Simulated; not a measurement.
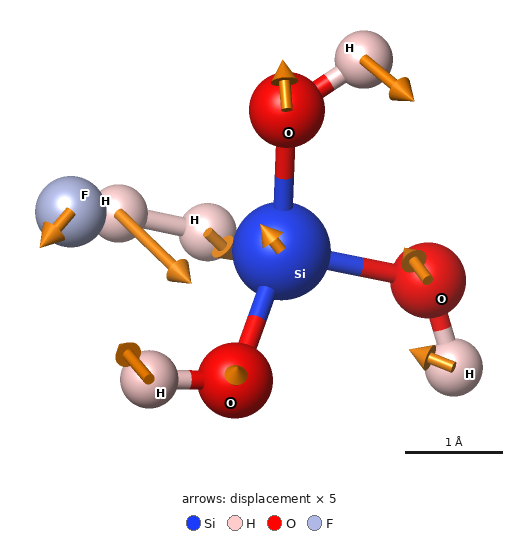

This is a constrained relaxation of SiH$_{5}$O$_{3}$F. The starting structure is drawn; orange arrows show the displacements, 5 times their true length. The two geometries are superimposed by the best rigid fit.

Style: ball-and-stick. Shown face on.

The reaction that was planned forms Si1–F7, H2–H6 and breaks Si1–H2, H6–F7 (atoms numbered from 1 in input order).

The calculation used RKS PBE0-D4/def2-SVP. (held fixed: the distance between atoms 1 (Si) and 7 (F), the distance between atoms 2 (H) and 6 (H), the distance between atoms 1 (Si) and 2 (H), the distance between atoms 6 (H) and 7 (F), counting from 1; force threshold 0.04 eV/Å; at most 150 steps)

### Describe the change and its energy.

After 5 geometry steps the energy has fallen by 31.7 kJ/mol. Largest force component left free by the constraints: 1.1 eV/Å at the start, 0.032 eV/Å at the end. The largest move after the best rigid fit is that of an H atom, 0.25 Å. By element the largest moves are H 0.25 Å, O 0.12 Å, F 0.11 Å, Si 0.07 Å. Near-neighbour distances that change, for instance: H–Si 2.163 → 1.900 Å, O–Si 1.600 → 1.630 Å, O–Si 1.626 → 1.649 Å, H–O 0.957 → 0.971 Å. Bond angles that change, for instance: Si–O–H 116.4° → 107.6°, Si–O–H 118.4° → 111.9°, Si–O–H 119.7° → 115.5°.

Time and hardware: a run of the PBE0-D4/def2-SVP calculation behind this (10 atoms in its input) took 8.5 s (wall time) on 4 threads of Arm Neoverse V2. Command: `dft run in.yaml --threads 4 --pin off --events-out ev --progress --plain --max-ram 9574MiB`. The host was shared with other jobs. The program was a development build.
